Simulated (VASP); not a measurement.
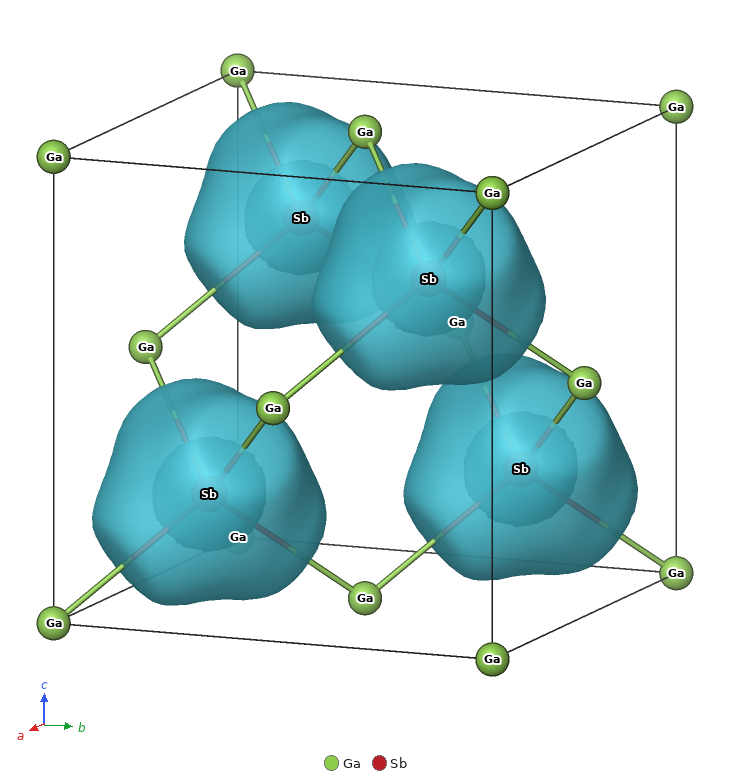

GaSb. Isosurface of the ELF at 0.65 (cyan), seen slightly off an axis. Core shells and regions of very low density are left out. Sticks mark near contacts.

Space group F-43m; a generated structure, not necessarily the stable one.

Theory: Kohn-Sham DFT of a periodic cell, PBEsol, VASP PAW PBE potentials, recommended in VASP.

In a PAW calculation such maps are meaningful between the atoms, not at the nuclei.

### What do the ELF domains correspond to?

At this value the surface marks out four regions wrapped around Sb (the valence shell of each), counted in one cell of 8 atoms. Regions shared between cells count once. Along the contacts the grid gives the following. Ga–Sb (2.65 Å): the ELF peaks at about 0.85 between the atoms: localised, covalent bonding.

The PBEsol single point behind this (2 atoms in its input) took 16 s of wall time on one MPI rank of Intel Xeon 6975P-C (Granite Rapids). Command: `mpirun -np 1 vasp_std > vasp.out`. The host was shared, so the time is rough.
